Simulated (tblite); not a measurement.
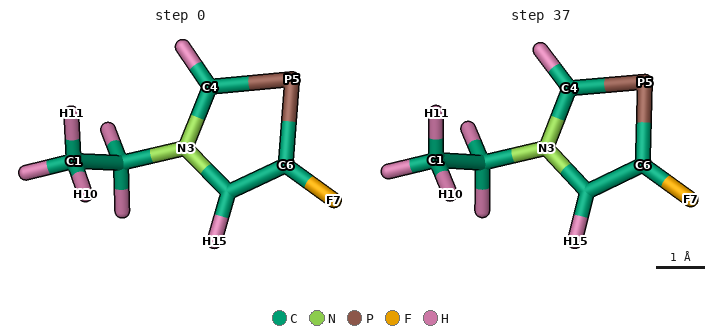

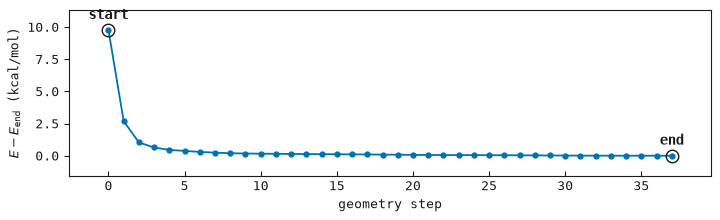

First and last geometry of a relaxation of C5H7FNP, with the history of the run. A stick model, seen at a tilt.

These are results of tblite 0.8.0, GFN2-xTB geometry optimisation, gas phase, not measurements. 

**What do the curves and the structures tell?**

It converged. After 37 geometry steps the energy has fallen by 9.76 kcal/mol. The P atom moves most after the best rigid fit: 0.16 Å. By element the largest moves are P 0.16 Å, H 0.10 Å, F 0.10 Å, C 0.07 Å, N 0.06 Å. Near-neighbour distances that change, for instance: C–P 1.848 → 1.718 Å, C–P 1.833 → 1.763 Å, C–N 1.390 → 1.350 Å, C–N 1.468 → 1.443 Å. Bond angles that change, for instance: P–C–H 122.4° → 126.1°, C–P–C 83.1° → 86.6°, N–C–H 122.2° → 118.8°. The run took 0.39 s on 1 thread of Arm Neoverse N1 (shared host).
